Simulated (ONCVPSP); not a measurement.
**Pseudopotential generation for Tm**

Thulium (Tm, Z = 69), core [Kr] 4d10, reference valence 4f13 5s2 5p6 6s2, valence charge 23. Computed at this level: ONCV potential, PBEsol, scalar-relativistic, made with ONCVPSP 4.0.1.

Input file:
```
# ATOM AND REFERENCE CONFIGURATION
# atsym  z   nc   nv     iexc    psfile
  Tm 69.00    9    4  -116133      upf
#
#   n    l    f
    1    0    2.00
    2    0    2.00
    2    1    6.00
    3    0    2.00
    3    1    6.00
    3    2   10.00
    4    0    2.00
    4    1    6.00
    4    2   10.00
    4    3   13.00
    5    0    2.00
    5    1    6.00
    6    0    2.00
#
# PSEUDOPOTENTIAL AND OPTIMIZATION
# lmax
    3
#
#   l,   rc,      ep,       ncon, nbas, qcut
    0    1.60    0.00    4    7    6.50
    1    1.50    0.00    5   10    5.80
    2    1.65    0.06    4    9    6.30
    3    0.95    0.00    3    8   21.10
#
# LOCAL POTENTIAL
# lloc, lpopt,  rc(5),   dvloc0
    4    5    0.95    0.00
#
# VANDERBILT-KLEINMAN-BYLANDER PROJECTORs
# l, nproj, debl
    0    2    1.40
    1    2    2.40
    2    2    1.40
    3    3    1.40
#
# MODEL CORE CHARGE
# icmod, fcfact, rcfact
    3    2.00    1.05
#
# LOG DERIVATIVE ANALYSIS
# epsh1, epsh2, depsh
   -3.00    5.00    0.02
#
# OUTPUT GRID
# rlmax, drl
    6.00    0.01
#
# TEST CONFIGURATIONS
# ncnf
    4
# nvcnf
#   n    l    f
    4
    4    3   13.00
    5    0    2.00
    5    1    6.00
    6    0    1.00
#
    4
    4    3   13.00
    5    0    2.00
    5    1    6.00
    6    0    0.00
#
    4
    4    3   12.00
    5    0    2.00
    5    1    6.00
    6    0    0.00
#
    4
    4    3   13.00
    5    0    2.00
    5    1    6.00
    6    0    1.50
#
```

Hardware: 1 CPU thread, shared host.

Run as:
```bash
oncvpsp.x < Tm.dat > Tm.out
```

Output (extracts):
```
ONCVPSP  (Optimized Norm-Conservinng Vanderbilt PSeudopotential)
scalar-relativistic version 4.0.1

#   n    l    f        energy (Ha)
    1    0    2.00    -2.1780826E+03
    2    0    2.00    -3.6748595E+02
    2    1    6.00    -3.2448413E+02
    3    0    2.00    -8.2582033E+01
    3    1    6.00    -6.9563447E+01
    3    2   10.00    -5.3491070E+01
    4    0    2.00    -1.6257139E+01
    4    1    6.00    -1.1979373E+01
    4    2   10.00    -6.3017908E+00
    4    3   13.00    -1.1536104E-01
    5    0    2.00    -1.9632560E+00
    5    1    6.00    -9.8993929E-01
    6    0    2.00    -1.4305014E-01

Reference configufation results
  iterations    40
  all-electron total energy (Ha)   -1.35631928D+04

Begin loop to  construct optimized pseudo wave functions
and semi-local pseudopoentials for all angular momenta

Calculating optimized projector #   1

 for l=   0

    Fraction of norm inside rc  0.826246
    Optimizing pswf for qcut=   6.49 a_B^-1,  ecut=  21.07 Ha
    Residual kinetic energy error=  1.58D-04 Ha

    Energy error per electron        Cutoff
         Ha          eV             Ha
         0.01000     0.27211       14.45
         0.00100     0.02721       18.24
         0.00010     0.00272       25.49
         0.00001     0.00027       49.34

Calculating optimized projector #   2

 for l=   0

    Fraction of norm inside rc  0.033076
    Optimizing pswf for qcut=   6.49 a_B^-1,  ecut=  21.07 Ha
    Residual kinetic energy error=  3.67D-05 Ha

    Energy error per electron        Cutoff
         Ha          eV             Ha
         0.01000     0.27211       10.32
         0.00100     0.02721       15.64
         0.00010     0.00272       19.49
         0.00001     0.00027       29.78

   Wellstate for l =  1  n =  7
     eigenvalue =   1.4101
     asymptotic potential =   1.9101
     half-point radius =  4.1351

Calculating optimized projector #   1

 for l=   1

    Fraction of norm inside rc  0.580114
    Optimizing pswf for qcut=   5.81 a_B^-1,  ecut=  16.87 Ha
    Residual kinetic energy error=  3.65D-03 Ha

    Energy error per electron        Cutoff
         Ha          eV             Ha
         0.01000     0.27211       13.27
         0.00100     0.02721       49.53
         0.00010     0.00272      138.07
         0.00001     0.00027      155.65

Calculating optimized projector #   2

 for l=   1

    Fraction of norm inside rc  0.066597
    Optimizing pswf for qcut=   5.81 a_B^-1,  ecut=  16.87 Ha
    Residual kinetic energy error=  1.91D-03 Ha

    Energy error per electron        Cutoff
         Ha          eV             Ha
         0.01000     0.27211        7.77
         0.00100     0.02721       18.98
         0.00010     0.00272       55.22
         0.00001     0.00027      133.00

WARNING wellstate: moderately localized bound state found for n= 5 l=  2
WARNING scattering state with energy  0.05000000
WARNING will be used for the first projector

   Wellstate for l =  2  n =  5
     eigenvalue =   0.0500
     asymptotic potential =   0.5500
     half-point radius =  4.1393

   Wellstate for l =  2  n =  6
     eigenvalue =   1.4500
     asymptotic potential =   1.9500
     half-point radius =  3.2027

Calculating optimized projector #   1

 for l=   2

    Fraction of norm inside rc  0.249347
    Optimizing pswf for qcut=   6.29 a_B^-1,  ecut=  19.77 Ha
    Residual kinetic energy error=  5.76D-06 Ha

    Energy error per electron        Cutoff
         Ha          eV             Ha
         0.01000     0.27211        7.26
         0.00100     0.02721       10.16
         0.00010     0.00272       12.44
         0.00001     0.00027       15.06

Calculating optimized projector #   2

 for l=   2

    Fraction of norm inside rc  0.205649
    Optimizing pswf for qcut=   6.29 a_B^-1,  ecut=  19.77 Ha
    Residual kinetic energy error=  4.58D-05 Ha

    Energy error per electron        Cutoff
         Ha          eV             Ha
         0.01000     0.27211        8.67
         0.00100     0.02721       11.69
         0.00010     0.00272       14.79
         0.00001     0.00027      122.35

   Wellstate for l =  3  n =  5
     eigenvalue =   1.2846
     asymptotic potential =   1.7846
     half-point radius =  3.1380

   Wellstate for l =  3  n =  6
     eigenvalue =   2.6846
     asymptotic potential =   3.1846
     half-point radius =  3.2123

Calculating optimized projector #   1

 for l=   3

    Fraction of norm inside rc  0.725757
    Optimizing pswf for qcut=  21.10 a_B^-1,  ecut= 222.60 Ha
    Residual kinetic energy error=  7.76D-05 Ha

    Energy error per electron        Cutoff
         Ha          eV             Ha
         0.01000     0.27211      147.88
         0.00100     0.02721      171.12
         0.00010     0.00272      199.96

Calculating optimized projector #   2

 for l=   3

    Fraction of norm inside rc  0.057547
    Optimizing pswf for qcut=  21.10 a_B^-1,  ecut= 222.60 Ha
    Residual kinetic energy error=  2.56D-08 Ha

    Energy error per electron        Cutoff
         Ha          eV             Ha
         0.01000     0.27211      124.50
         0.00100     0.02721      151.83
         0.00010     0.00272      173.43
         0.00001     0.00027      190.87

Calculating optimized projector #   3

 for l=   3

    Fraction of norm inside rc  0.041301
    Optimizing pswf for qcut=  21.10 a_B^-1,  ecut= 222.60 Ha
    Residual kinetic energy error=  4.19D-08 Ha

    Energy error per electron        Cutoff
         Ha          eV             Ha
         0.01000     0.27211      126.44
         0.00100     0.02721      154.20
         0.00010     0.00272      175.19
         0.00001     0.00027      192.31

Construct Vanderbilt / Kleinmman-Bylander projectors

B matrix Hermiticity error, ll=   0
   1   2    1.6467E-04

  Orthonormal projector coefficients  1.8111E+01  1.8486E+00

B matrix Hermiticity error, ll=   1
   1   2   -2.6996E-04

  Orthonormal projector coefficients  1.4834E+01  2.5678E+00

B matrix Hermiticity error, ll=   2
   1   2    1.2510E-04

  Orthonormal projector coefficients  7.4036E+00  6.4446E-01

B matrix Hermiticity error, ll=   3
   1   2    3.4021E-04
   1   3   -6.1312E-04
   2   3    1.0131E-04

  Orthonormal projector coefficients -4.5895E+01 -2.0333E+01 -3.7929E+00

Model core correction analysis
  based on d2Exc/dn_idn_j

d2excae - all-electron derivatives

   -1.948908D-02   -1.193500D-02   -8.963032D-03   -1.216496D-03
   -1.193480D-02   -2.536070D-02   -2.205769D-02   -1.337884D-03
   -8.962865D-03   -2.205765D-02   -2.275630D-02   -2.829418D-03
   -1.216251D-03   -1.337684D-03   -2.828849D-03   -2.847528D-02

d2excps - pseudofunction derivatives with no core correction

   -3.903610D-02   -1.609638D-02   -1.101485D-02   -1.530191D-03
   -1.609625D-02   -2.670249D-02   -2.297543D-02   -1.440169D-03
   -1.101474D-02   -2.297542D-02   -2.333330D-02   -2.899009D-03
   -1.529955D-03   -1.439975D-03   -2.898440D-03   -2.848250D-02

rms 2nd derivative error    5.179205E-03

rmatch, rhocmatch    0.7667   26.2971

Teter function model core charge with specified parameters

d2excps - pseudofunction derivatives with core correction

   -3.539664D-02   -1.559617D-02   -1.078934D-02   -1.489617D-03
   -1.559601D-02   -2.658502D-02   -2.293494D-02   -1.428563D-03
   -1.078921D-02   -2.293492D-02   -2.332753D-02   -2.893833D-03
   -1.489379D-03   -1.428368D-03   -2.893264D-03   -2.848151D-02

rms 2nd derivative error    4.257850E-03

Pseudoatom total energy -214.599501

Diagnostic tests using Vanderbilt-Kleinman-Bylander pseudopotentials
  1 or more projectors used as specified by nproj input data

   l    rcore       rmatch      e in        delta e   norm test  slope test

   0   1.6001742   1.6487589  -1.9632560  -0.0000008   1.0001679   1.0001778
   0   1.6001742   1.6487589  -0.1430501   0.0000030   1.0000593   1.0000477

   1   1.5072575   1.5530211  -0.9899393  -0.0000104   1.0001045   1.0001271
   1   1.5072575   1.5530211   1.4100607   0.0000006   1.0004519   1.0004519

   2   1.6586515   1.7090117   0.0500000   0.0000106   1.0001398   1.0001398
   2   1.6586515   1.7090117   1.4500000   0.0000116   1.0002553   1.0002553

   3   0.9509177   0.9797896  -0.1153610   0.0000224   1.0004093   1.0003339
   3   0.9509177   0.9797896   1.2846390  -0.0000260   1.0006721   1.0006721
   3   0.9509177   0.9797896   2.6846390   0.0000057   1.0007826   1.0007826

 Testing for bound ghosts
   n   l    E NL Schr. Eq   E Basis Diag.   E Cutoff

       0                       -5.300003     73.84  WARNING - GHOST(-)
   1   0       -1.963257       -1.963241     73.84
   2   0       -0.143047        0.003534     73.84

   2   1       -0.989950       -0.989022    219.84

   3   2       -0.029528        0.030704    160.48

   4   3       -0.115339       -0.102843    545.74

 Testing for highly-localized positive-energy ghosts
       l    <radius>/rc     E Basis Diag.   E Cutoff

       1        0.538445        5.867499    219.84  WARNING - GHOST(+)

Test configuration 0

   n   l     f        eae           eps        diff
   1   0  2.0000-2178.08261206
   2   0  2.0000 -367.48595400
   2   1  6.0000 -324.48412817
   3   0  2.0000  -82.58203347
   3   1  6.0000  -69.56344689
   3   2 10.0000  -53.49106962
   4   0  2.0000  -16.25713896
   4   1  6.0000  -11.97937263
   4   2 10.0000   -6.30179078
   4   3 13.0000   -0.11536104   -0.11533859    2.24D-05
   5   0  2.0000   -1.96325595   -1.96325672   -7.66D-07
   5   1  6.0000   -0.98993929   -0.98994968   -1.04D-05
   6   0  2.0000   -0.14305014   -0.14304714    3.01D-06

    Total energies and differences
      AE_ref= -1.35631928D+04  AE_tst= -1.35631928D+04  dif=  0.00D+00
      PS_ref= -2.14599501D+02  PS_tst= -2.14599501D+02  dif=  3.16D-11
      PSP excitation error= -3.16D-11

Test configuration 1

   n   l     f        eae           eps        diff
   1   0  2.0000-2178.32829690
   2   0  2.0000 -367.73065781
   2   1  6.0000 -324.72897257
   3   0  2.0000  -82.82538011
   3   1  6.0000  -69.80682055
   3   2 10.0000  -53.73457099
   4   0  2.0000  -16.50102938
   4   1  6.0000  -12.22347920
   4   2 10.0000   -6.54619507
   4   3 13.0000   -0.36035948   -0.36017849    1.81D-04
   5   0  2.0000   -2.21117678   -2.21112003    5.67D-05
   5   1  6.0000   -1.23735342   -1.23735951   -6.09D-06
   6   0  1.0000   -0.33636719   -0.33632805    3.91D-05

    Total energies and differences
      AE_ref= -1.35631928D+04  AE_tst= -1.35629539D+04  dif=  2.39D-01
      PS_ref= -2.14599501D+02  PS_tst= -2.14361641D+02  dif=  2.38D-01
      PSP excitation error=  1.02D-03

Test configuration 2

   n   l     f        eae           eps        diff
   1   0  2.0000-2178.61607088
   2   0  2.0000 -368.01648832
   2   1  6.0000 -325.01500648
   3   0  2.0000  -83.10899289
   3   1  6.0000  -70.09047168
   3   2 10.0000  -54.01842209
   4   0  2.0000  -16.78549733
   4   1  6.0000  -12.50827517
   4   2 10.0000   -6.83143053
   4   3 13.0000   -0.64614114   -0.64587237    2.69D-04
   5   0  2.0000   -2.50089352   -2.50084635    4.72D-05
   5   1  6.0000   -1.52499143   -1.52507352   -8.21D-05

    Total energies and differences
      AE_ref= -1.35631928D+04  AE_tst= -1.35625133D+04  dif=  6.79D-01
      PS_ref= -2.14599501D+02  PS_tst= -2.13921190D+02  dif=  6.78D-01
      PSP excitation error=  1.14D-03

Test configuration 3

psatom: WARNING lschvkbb convergence error n,l,iter=   4   3   3
ea(ii),et,emin,emax -1.153386E-01 -1.268725E-01 -1.268725E-01 -1.268725E-01
run_config: WARNING for fully non-local PS atom, stg. 1
 WARNING no output for configuration 4

Test configuration 4

   n   l     f        eae           eps        diff
   1   0  2.0000-2178.19953526
   2   0  2.0000 -367.60252356
   2   1  6.0000 -324.60076046
   3   0  2.0000  -82.69803443
   3   1  6.0000  -69.67946010
   3   2 10.0000  -53.60713794
   4   0  2.0000  -16.37337825
   4   1  6.0000  -12.09570653
   4   2 10.0000   -6.41825643
   4   3 13.0000   -0.23211922   -0.23199747    1.22D-04
   5   0  2.0000   -2.08133390   -2.08128697    4.69D-05
   5   1  6.0000   -1.10789121   -1.10788018    1.10D-05
   6   0  1.5000   -0.23697497   -0.23694890    2.61D-05

    Total energies and differences
      AE_ref= -1.35631928D+04  AE_tst= -1.35630973D+04  dif=  9.54D-02
      PS_ref= -2.14599501D+02  PS_tst= -2.14504782D+02  dif=  9.47D-02
      PSP excitation error=  6.97D-04
```

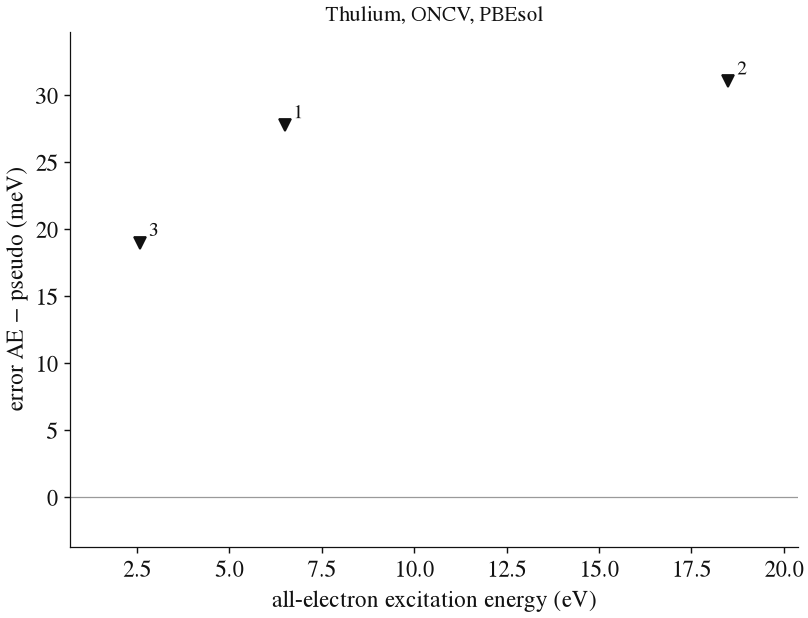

Figure 1. Errors, all-electron minus pseudo, of the energies of valence configurations relative to the unpolarised reference 4f13 5s2 5p6 6s2. Points: 1 = 4f13 5s2 5p6 6s1; 2 = 4f13 5s2 5p6 6s0; 3 = 4f13 5s2 5p6 6s1.5. Not all tests gave a result: 1 of 4 tests not solved.

- Worst configuration: 4f13 5s2 5p6 6s0 (charge +2): the error is +31 meV on an all-electron energy of +18.49 eV relative to the reference, or 0.17 %.
- Errors in meV: 4f13 5s2 5p6 6s1: +28; 4f13 5s2 5p6 6s0: +31; 4f13 5s2 5p6 6s1.5: +19.
- Configurations within 10 meV and within 50 meV: 0 and 3 of 3. The potential isn't sound: its ghost test gives GHOST(-) flagged for s at -144.2 eV; GHOST(+) flagged for p at 159.7 eV.

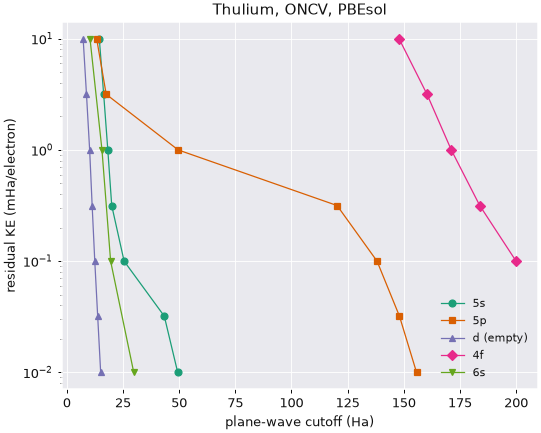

Figure 2. Residual kinetic energy of the pseudo-waves (the first of each channel, and further valence shells) beyond the plane-wave cutoff, as the generator prints it.

- Hardest wave at 1 mHa per electron: 4f, with rc = 0.95 bohr and qcut = 21.1 1/bohr. The optimisation minimises, but can't always remove, the kinetic energy above qcut²/2 = 222.6 Ha, and a larger rc would as a rule soften the wave at some cost in transferability.
- Cutoffs for the occupied states: 171 Ha for 1 mHa and 200 Ha for 0.1 mHa per electron. The first is set by 4f.
- Cutoffs for 1 mHa per electron: 4f: 171 Ha; 5p: 50 Ha; 5s: 18 Ha; 6s: 16 Ha; d (empty): 10 Ha.

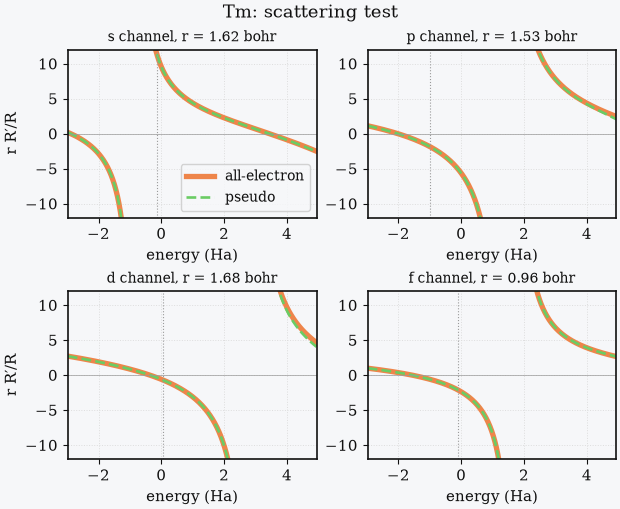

Figure 3. Logarithmic derivatives r R′/R at the test radius against energy, all-electron atom (solid) and pseudo-atom (dashed). Here R(r) is the radial function. The dotted line marks the reference energy of the channel.

- Ghost states: the plot shows none: pseudo and all-electron curves have the same branches in all channels drawn. The separate test gives: GHOST(-) flagged for s at -144.2 eV; GHOST(+) flagged for p at 159.7 eV. The bound ghosts lie below the range of the plot.
- Poles, where the radial function vanishes at the test radius: s: all-electron at -0.8 Ha, pseudo at -0.8 Ha; p: all-electron at 1.4 Ha, pseudo at 1.4 Ha; d: all-electron at 2.9 Ha, pseudo at 2.9 Ha; f: all-electron at 1.7 Ha, pseudo at 1.7 Ha.
- Zeros of the logarithmic derivative: s: all-electron -2.9 and 3.4 Ha, pseudo -2.9 and 3.4 Ha; p: all-electron -2.0 Ha, pseudo -2.0 Ha; d: all-electron -0.4 Ha, pseudo -0.4 Ha; f: all-electron -1.6 Ha, pseudo -1.6 Ha.

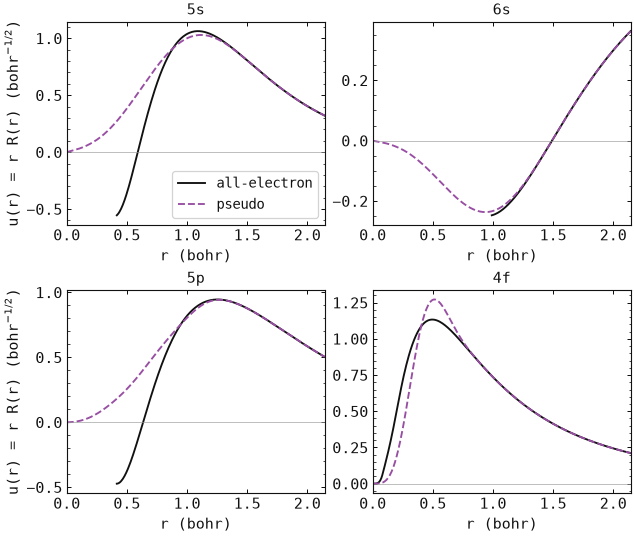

Figure 4. All-electron valence functions (solid) with their pseudo partners (dashed). The innermost oscillations of some all-electron curves aren't drawn. Reference configuration 4f13 5s2 5p6 6s2.

- Matching radii: 5s at 1.60 bohr; 6s at 1.60 bohr; 5p at 1.50 bohr; 4f at 0.95 bohr. The curves merge smoothly, so the plot gives these only roughly.
- Nodes of the pseudo-waves: 5s has no node; 6s has a node at about 1.5 bohr; 5p has no node; 4f has no node. A node in 6s is expected, since a lower shell of the same l is also in the valence and the two must stay orthogonal.

Summary:

- outcome: generated, with a ghost state
- cutoffs needed: 171 Ha and 200 Ha (the cutoffs at which the residual kinetic energy of the hardest occupied pseudo-wave falls to 1 and 0.1 mHa per electron)
- ghost test: GHOST(-) flagged for s at -144.2 eV; GHOST(+) flagged for p at 159.7 eV
- configuration tests: 1 of 4 tests not solved
- rms error of d²Exc/dni dnj: 5.18 mHa without and 4.26 mHa with the model core
- largest excitation error among the tests solved: +31 meV (all-electron minus pseudo) for 4f13 5s2 5p6 6s0
- range over which the phases arctan(r R′/R) at the test radius agree within 0.05 rad (a looser test near the poles than one of phase shifts): s: over the whole range computed; p: up to about 4.8 Ha; d: over the whole range computed; f: over the whole range computed
- wall time: 9.1 s

Notes:

The potential has a bound ghost state, so it can't be used as it stands. Warnings of the program, in the generation or the tests: wellstate: moderately localized bound state found for n= 5 l= 2; psatom: WARNING lschvkbb convergence error n,l,iter= 4 3 3.
